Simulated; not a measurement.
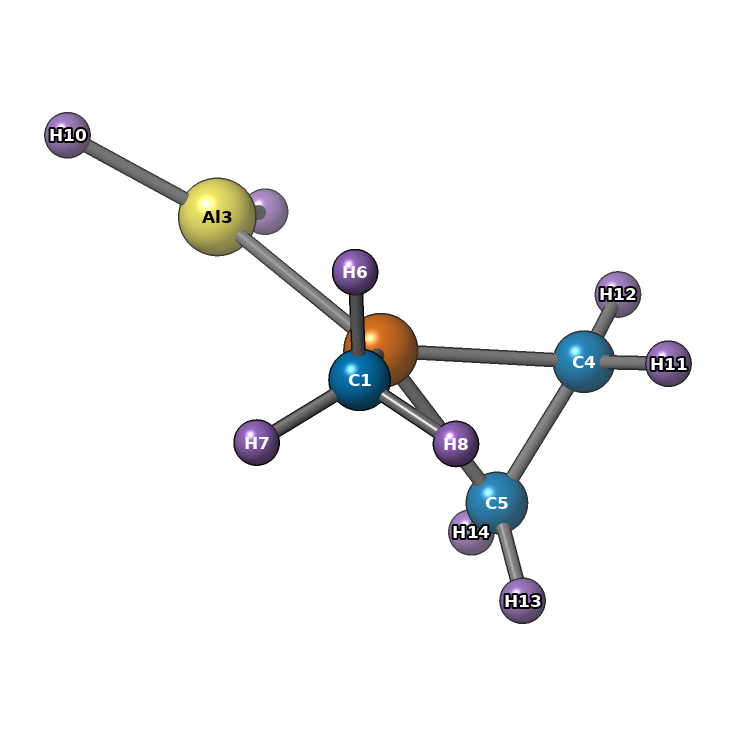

Si2 lies behind C1. The molecule seen nearly along the C1–Si2 bond, C1 in front. Distant atoms are faded towards the background colour. The computed structure is the end point of a PBE-D4/def2-SVP optimisation. No frequency run is at hand to confirm it as a minimum.

What is the torsion angle H6–C1–Si2–Al3? The sign is positive where the front bond must turn clockwise to cover the back bond.

Answer. −59°, synclinal (gauche).

Time and hardware: a run of the calculation behind this (14 atoms in its input) took 25 s on 4 threads of Arm Neoverse V1. The host was shared, and the program was a development build.
